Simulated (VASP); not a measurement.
Workfunction calculation, with input and output: NaCl (part 1 of 2)

System: NaCl (slab, 10 atoms in the cell).
Method: Kohn-Sham DFT of a periodic cell, PBE, VASP PAW PBE potentials, recommended, no spin polarisation (VASP 6.6.1).

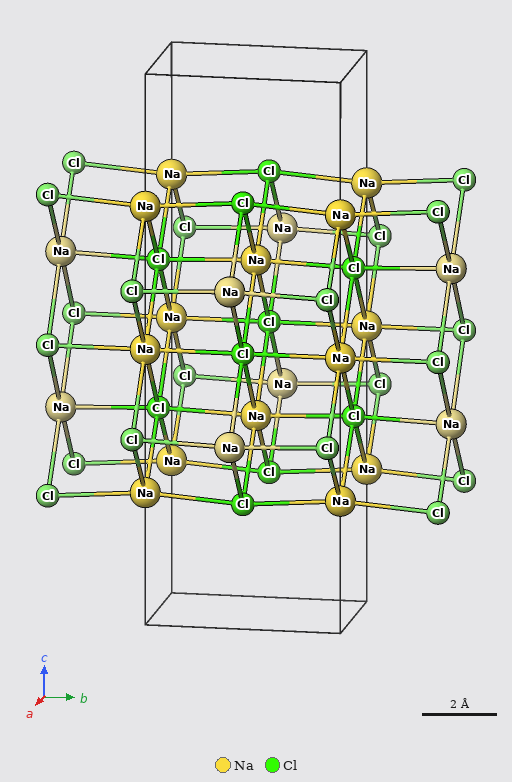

**Figure 1.** The structure as given in the input (ball-and-stick view of the cell of the calculation, with the vacuum cut short, seen slightly off an axis; neighbours outside the cell are drawn fainter). Near neighbours in the crystal (not all of them lie inside the picture): Na has 4 Cl at 2.72 Å; Na has 6 Cl at 2.71 to 2.90 Å; Cl has 4 Na at 2.72 to 2.80 Å; Cl has 6 Na at 2.71 to 2.90 Å.

### Key numbers

| quantity | value |
| --- | --- |
| outcome | converged |
| electrons treated | 70 |
| free energy | −32.5466 eV |
| Fermi energy of the self-consistent step | −3.001 eV |
| gap on the k-point mesh | 4.25 eV |
| largest force (length of the vector) | 0.005 eV/Å |
| hardware | 4 threads of Intel Xeon (Sapphire Rapids), 192 GiB of memory available, shared host |
| wall time | 31 s (CPU time 1.9 min) |
| peak memory | 0.24 GiB |

### INCAR
```
PREC     = Accurate       # precision mode
ENCUT    = 230            # plane-wave cutoff, eV
EDIFF    = 1E-6           # SCF threshold, eV
ISMEAR   = 0              # smearing method
SIGMA    = 0.03           # smearing width, eV
LREAL    = F              # projectors in reciprocal space
LASPH    = T              # aspherical terms in the spheres
NELM     = 100            # most SCF steps
ALGO     = Normal         # electronic algorithm
ISIF     = 2              # what is computed and relaxed
LWAVE    = F              # write WAVECAR
LCHARG   = T              # write CHGCAR
LDIPOL   = T            
IDIPOL   = 3            
DIPOL    = 0.5 0.5 0.500
GGA      = PE             # functional
LVHAR    = T            
LVACPOTAV= T            
KPAR     = 4
```

### KPOINTS
```
regular mesh
0
Gamma
  7 5 1
```

### POSCAR
```
NaCl                                    
1.0
    3.8306520200      0.0000000000      0.0000000000
    0.0000000000      5.4173600000      0.0000000000
    0.0000000000      0.0000000000     21.6613079000
  Na              Cl            
     5     5
Direct
     0.0000000000000000    1.0000000000000000    0.3147798832849908
     0.5000000000000000    0.5000000000000000    0.3993536734134663
     0.0000000000000000    1.0000000000000000    0.5000000000000000
     0.5000000000000000    0.5000000000000000    0.6006463265865334
     0.0000000000000000    0.0000000000000000    0.6852201167150090
     0.0000000000000000    0.5000000000000000    0.3051481104046848
     0.5000000000000000    0.0000000000000000    0.4040657096485045
     0.0000000000000000    0.5000000000000000    0.5000000000000000
     0.5000000000000000    1.0000000000000000    0.5959342903514954
     1.0000000000000000    0.5000000000000000    0.6948518895953151
```

Run as:
```bash
cat potpaw_PBE.64/Na_pv/POTCAR potpaw_PBE.64/Cl/POTCAR > POTCAR
mpirun -np 4 vasp_std > vasp.out
```

### OSZICAR
```
N       E                     dE             d eps       ncg     rms          rms(c)
DAV:   1     0.463224561859E+03    0.46322E+03   -0.24387E+04  1296   0.812E+02
DAV:   2     0.194108778317E+02   -0.44381E+03   -0.43516E+03  1274   0.277E+02
DAV:   3    -0.326973114905E+02   -0.52108E+02   -0.51965E+02  1060   0.955E+01
DAV:   4    -0.340764761168E+02   -0.13792E+01   -0.13756E+01  1254   0.185E+01
DAV:   5    -0.341107176030E+02   -0.34241E-01   -0.34230E-01  1296   0.274E+00    0.921E+00
DAV:   6    -0.327804519284E+02    0.13303E+01   -0.24864E+00  1238   0.635E+00    0.719E+00
DAV:   7    -0.325618632065E+02    0.21859E+00   -0.12921E+00  1366   0.516E+00    0.308E+00
DAV:   8    -0.325469023179E+02    0.14961E-01   -0.14342E-01  1232   0.182E+00    0.417E-01
DAV:   9    -0.325464672925E+02    0.43503E-03   -0.64448E-03  1204   0.377E-01    0.213E-01
DAV:  10    -0.325458443779E+02    0.62291E-03   -0.97930E-03  1192   0.393E-01    0.105E-01
DAV:  11    -0.325455358358E+02    0.30854E-03   -0.16915E-03  1320   0.150E-01    0.102E-01
DAV:  12    -0.325455385171E+02   -0.26813E-05   -0.63695E-04  1230   0.125E-01    0.355E-02
DAV:  13    -0.325454213017E+02    0.11722E-03   -0.84344E-04  1136   0.113E-01    0.285E-02
DAV:  14    -0.325456285461E+02   -0.20724E-03   -0.15312E-04  1104   0.498E-02    0.276E-02
DAV:  15    -0.325459446591E+02   -0.31611E-03   -0.74864E-05  1116   0.283E-02    0.321E-02
DAV:  16    -0.325459465406E+02   -0.18815E-05   -0.19603E-05  1006   0.144E-02    0.128E-02
DAV:  17    -0.325463660700E+02   -0.41953E-03   -0.47181E-05  1018   0.223E-02    0.107E-02
DAV:  18    -0.325464178861E+02   -0.51816E-04   -0.50720E-06  1000   0.879E-03    0.895E-03
DAV:  19    -0.325464253322E+02   -0.74461E-05   -0.79181E-07   768   0.416E-03    0.616E-03
DAV:  20    -0.325465479926E+02   -0.12266E-03   -0.11872E-05   898   0.115E-02    0.676E-03
DAV:  21    -0.325465549301E+02   -0.69375E-05   -0.11298E-06   856   0.479E-03    0.436E-03
DAV:  22    -0.325465588805E+02   -0.39504E-05   -0.38209E-07   766   0.298E-03    0.156E-03
DAV:  23    -0.325465622654E+02   -0.33850E-05   -0.19427E-07   752   0.223E-03    0.140E-03
DAV:  24    -0.325465632288E+02   -0.96342E-06   -0.97316E-08   766   0.165E-03
   1 F= -.32546563E+02 E0= -.32546563E+02  d E =-.978019E-13
```

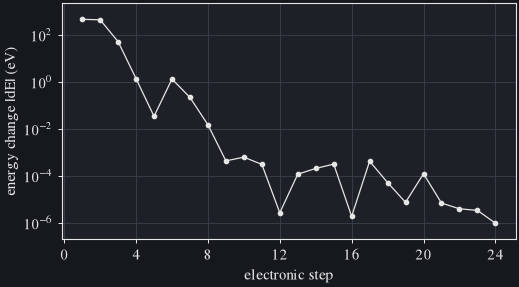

**Figure 2.** Convergence of the self-consistent field: energy change |dE| against the electronic step. It takes 24 electronic steps. The density is held fixed in the first few steps, and dE rises again when its update begins.

### Parts of OUTCAR
```
PREC = Accurate
   ENCUT = 230
   EDIFF = 1E-6
   ISMEAR = 0
   LREAL = F
   LASPH = T
   NELM = 100
   ISIF = 2
   GGA = PE

 ion  position               nearest neighbor table
   1  0.000  0.000  0.315-   6 2.72   6 2.72   7 2.72   7 2.72
   2  0.500  0.500  0.399-   7 2.71   7 2.71
   3  0.000  0.000  0.500-   8 2.71   8 2.71
   4  0.500  0.500  0.601-   9 2.71   9 2.71
   5  0.000  0.000  0.685-  10 2.72  10 2.72   9 2.72   9 2.72
   6  0.000  0.500  0.305-   1 2.72   1 2.72
   7  0.500  0.000  0.404-   2 2.71   2 2.71   1 2.72   1 2.72
   8  0.000  0.500  0.500-   3 2.71   3 2.71
   9  0.500  0.000  0.596-   4 2.71   4 2.71   5 2.72   5 2.72
  10  0.000  0.500  0.695-   5 2.72   5 2.72

  LATTYP: Found a simple orthorhombic cell.
 ALAT       =     3.8306520200
 B/A-ratio  =     1.4142135521
 C/A-ratio  =     5.6547313060

  Lattice vectors:

 A1 = (   3.8306520200,   0.0000000000,   0.0000000000)
 A2 = (   0.0000000000,   5.4173600000,   0.0000000000)
 A3 = (   0.0000000000,   0.0000000000,  21.6613079000)

Analysis of symmetry for initial positions (statically):
=====================================================================
 Subroutine PRICEL returns:
 Original cell was already a primitive cell.

 Routine SETGRP: Setting up the symmetry group for a
 simple orthorhombic supercell.

 Subroutine GETGRP returns: Found  8 space group operations
 (whereof  8 operations were pure point group operations)
 out of a pool of  8 trial point group operations.

The static configuration has the point symmetry D_2h.

Analysis of symmetry for dynamics (positions and initial velocities):
=====================================================================
 Subroutine PRICEL returns:
 Original cell was already a primitive cell.

 Routine SETGRP: Setting up the symmetry group for a
 simple orthorhombic supercell.

 Subroutine GETGRP returns: Found  8 space group operations
 (whereof  8 operations were pure point group operations)
 out of a pool of  8 trial point group operations.

The dynamic configuration has the point symmetry D_2h.

 Subroutine INISYM returns: Found  8 space group operations
 (whereof  8 operations are pure point group operations),
 and found     1 'primitive' translations

----------------------------------------------------------------------------------------

                                     Primitive cell

  volume of cell :     449.5159

  direct lattice vectors                    reciprocal lattice vectors
     3.830652020  0.000000000  0.000000000     0.261052164  0.000000000  0.000000000
     0.000000000  5.417360000  0.000000000     0.000000000  0.184591757  0.000000000
     0.000000000  0.000000000 21.661307900     0.000000000  0.000000000  0.046165264

  length of vectors
     3.830652020  5.417360000 21.661307900     0.261052164  0.184591757  0.046165264

  position of ions in fractional coordinates (direct lattice)
     0.000000000  0.000000000  0.314779883
     0.500000000  0.500000000  0.399353673
     0.000000000  0.000000000  0.500000000
     0.500000000  0.500000000  0.600646327
     0.000000000  0.000000000  0.685220117
     0.000000000  0.500000000  0.305148110
     0.500000000  0.000000000  0.404065710
     0.000000000  0.500000000  0.500000000
     0.500000000  0.000000000  0.595934290
     0.000000000  0.500000000  0.694851890

  ion indices of the primitive-cell ions
   primitive index   ion index
                 1           1
                 2           2
                 3           3
                 4           4
                 5           5
                 6           6
                 7           7
                 8           8
                 9           9
                10          10

----------------------------------------------------------------------------------------

 KPOINTS: regular mesh

Automatic generation of k-mesh.
 Grid dimensions read from file:
 generate k-points for:    7    5    1

 Generating k-lattice:

  Cartesian coordinates                     Fractional coordinates (reciprocal lattice)
     0.037293166  0.000000000  0.000000000     0.142857143  0.000000000  0.000000000
     0.000000000  0.036918351  0.000000000     0.000000000  0.200000000  0.000000000
     0.000000000  0.000000000  0.046165264     0.000000000  0.000000000  1.000000000

  Length of vectors
     0.037293166  0.036918351  0.046165264

  Shift w.r.t. Gamma in fractional coordinates (k-lattice)
     0.000000000  0.000000000  0.000000000

 Subroutine IBZKPT returns following result:
 ===========================================

 Found     12 irreducible k-points:

 Following reciprocal coordinates:
            Coordinates               Weight
  0.000000  0.000000  0.000000      1.000000
  0.142857  0.000000  0.000000      2.000000
  0.285714  0.000000  0.000000      2.000000
  0.428571  0.000000  0.000000      2.000000
  0.000000  0.200000  0.000000      2.000000
  0.142857  0.200000  0.000000      4.000000
  0.285714  0.200000  0.000000      4.000000
  0.428571  0.200000  0.000000      4.000000
  0.000000  0.400000  0.000000      2.000000
  0.142857  0.400000  0.000000      4.000000
  0.285714  0.400000  0.000000      4.000000
  0.428571  0.400000  0.000000      4.000000
   k-points           NKPTS =     12   k-points in BZ     NKDIM =     12   number of bands    NBANDS=     42
   number of dos      NEDOS =    301   number of ions     NIONS =     10
   total plane-waves  NPLWV =  60480
   dimension x,y,z NGX =    20 NGY =   28 NGZ =  108
   dimension x,y,z NGXF=    40 NGYF=   56 NGZF=  216
   ions per type =               5   5
   NGX,Y,Z   is equivalent  to a cutoff of   8.68,  8.59,  8.29 a.u.
   NGXF,Y,Z  is equivalent  to a cutoff of  17.36, 17.19, 16.58 a.u.
 SYSTEM =  unknown system
   PREC   = accura    normal or accurate (medium, high low for compatibility)
   ISTART =      0    job   : 0-new  1-cont  2-samecut
   ICHARG =      2    charge: 1-file 2-atom 10-const
   ISPIN  =      1    spin polarized calculation?
   LNONCOLLINEAR =      F non collinear calculations
   LSORBIT =      F    spin-orbit coupling
   LASPH  =      T    aspherical Exc in radial PAW
   ENCUT  =  230.0 eV  16.90 Ry    4.11 a.u.   4.74  6.70 26.79*2*pi/ulx,y,z
   NELM   =    100;   NELMIN=  2; NELMDL= -5     # of ELM steps
   EDIFF  = 0.1E-05   stopping-criterion for ELM
   LREAL  =      F    real-space projection
   EDIFFG = 0.1E-04   stopping-criterion for IOM
   NSW    =      0    number of steps for IOM
   IBRION =     -1    ionic relax: 0-MD 1-quasi-New 2-CG
   NFREE  =      0    steps in history (QN), initial steepest desc. (CG)
   ISIF   =      2    stress and relaxation
   ISYM   =      2    0-nonsym 1-usesym 2-fastsym
   POTIM  = 0.5000    time-step for ionic-motion
   TEBEG  =    0.0;   TEEND  =   0.0 temperature during run
   PSTRESS=    0.0 pullay stress
   NELECT =      70.0000    total number of electrons
   NUPDOWN=      -1.0000    fix difference up-down
   EMIN   =  10.00;   EMAX   =-10.00  energy-range for DOS
   EFERMI =   0.00;   METHOD = LEGACY
   ISMEAR =     0;   SIGMA  =   0.03  broadening in eV -4-tet -1-fermi 0-gaus
   EFERMI_NEDOS =   21; number of points for ismear=-14 and -15
   IALGO  =     38    algorithm
   IMIX   =      4    mixing-type and parameters
     AMIX     =   0.40;   BMIX     =  1.00
     AMIX_MAG =   1.60;   BMIX_MAG =  1.00
  volume/ion in A,a.u.               =      44.95       303.35
  Fermi-wavevector in a.u.,A,eV,Ry     =   0.880763  1.664401 10.554635  0.775744
  Thomas-Fermi vector in A             =   2.001168
   LORBIT       =      0    0 simple, 1 ext, 2 COOP (PROOUT), +10 PAW based schemes
   GGA     = PE    functional components
   LHFCALC =     F    Hartree Fock is set to
   AEXX    =    0.0000 exact exchange contribution
   IVDW    =     0    specifies the selected vdW correction
   LEPSILON=     F    determine dielectric tensor
   LRPA    =     F    only Hartree local field effects (RPA)
 non-spin polarized calculation
 Gauss-broadening in eV      SIGMA  =   0.03
  energy-cutoff  :      230.00
  volume of cell :      449.52
 maximum number of plane-waves:      3578
 NGX is ok and might be reduce to    20
   NGX =  9   NGY = 13   NGZ = 53

 dipolmoment           0.000000      0.000000     -0.000000 electrons x Angstroem

 number of electron      70.0000047 magnetization

 dipolmoment           0.000000      0.000000      0.000000 electrons x Angstroem

 Free energy of the ion-electron system (eV)
  ---------------------------------------------------
  ext. energy  EPLUGINS =         0.00000000
  ---------------------------------------------------
  free energy    TOTEN  =       -32.54656323 eV

  energy without entropy =      -32.54656323  energy(sigma->0) =      -32.54656323
```
